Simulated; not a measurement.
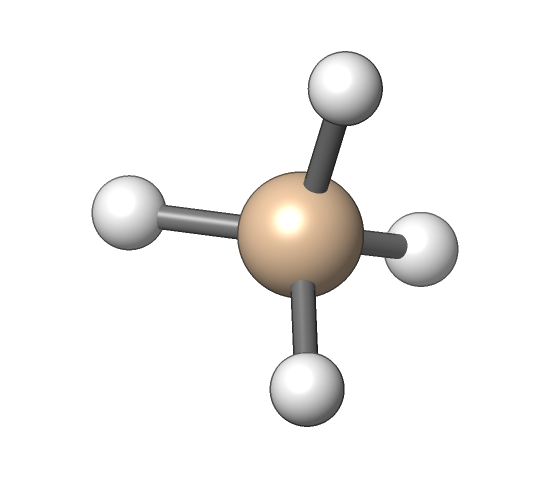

Every bond is drawn as one stick, whatever its order. Colours: hydrogen white, silicon light orange.

Computed geometry: PBE0-D4/def2-TZVP optimisation.

### Count the atoms of each element.

SiH₄, 5 atoms: 1 silicon and 4 hydrogen.

### Give the symmetry (Schoenflies symbol).

Td.

### How many sets of symmetry-equivalent atoms are there?

2: 4 H, 1 Si.

The PBE0-D4/def2-TZVP relaxation behind this (5 atoms in its input) took 3.2 s of wall time on 4 threads of Intel Xeon at 2.5 GHz. The host was shared, so the time is rough. The program was a development build.
